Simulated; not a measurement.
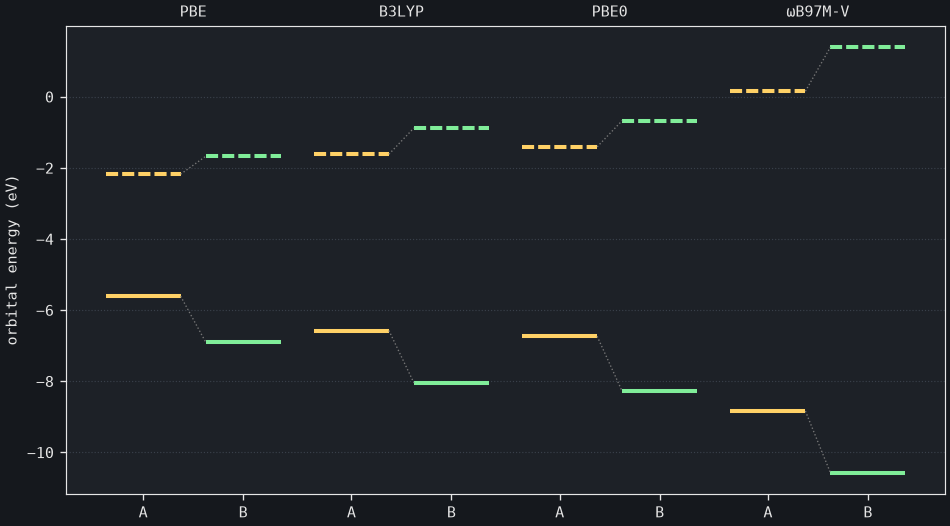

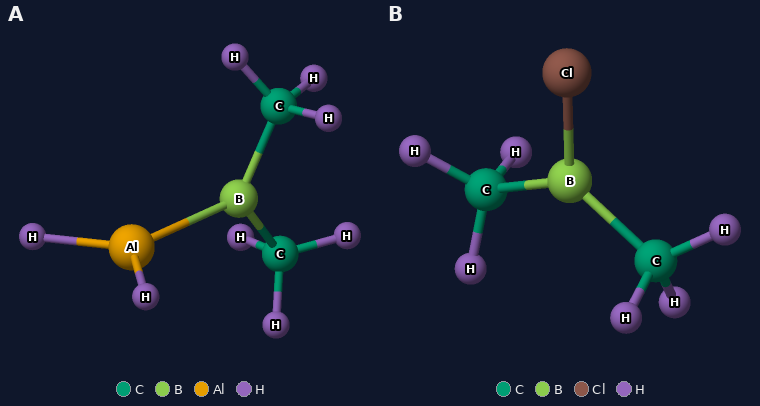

One change: A, C₂H₈AlB (SMILES C[B](C)[AlH2]), becomes B, C₂H₆BCl (SMILES CB(C)Cl). AlH₂ on B is replaced by Cl. HOMO (solid) and LUMO (dashed) computed in def2-TZVPP at PBE0-D4/def2-TZVP geometries, both minima by their frequencies, gas phase. Empty levels above zero depend strongly on the basis.

Question: What does the change do to HOMO and LUMO?

Answer: PBE: the HOMO falls by 1.29 eV, the LUMO rises by 0.50 eV, and the separation goes from 3.43 to 5.22 eV. B3LYP: the HOMO falls by 1.47 eV, the LUMO rises by 0.74 eV, and the separation goes from 4.96 to 7.17 eV. PBE0: the HOMO falls by 1.55 eV, the LUMO rises by 0.74 eV, and the separation goes from 5.33 to 7.61 eV. ωB97M-V: the HOMO falls by 1.73 eV, the LUMO rises by 1.24 eV, and the separation goes from 8.99 to 11.97 eV.

Question: Do the functionals agree on the effect?

Answer: They agree on the direction for both levels; the HOMO shift lies between −1.73 and −1.29 eV and the LUMO shift between 0.50 and 1.24 eV, while the separations themselves differ by up to 6.7 eV between functionals.
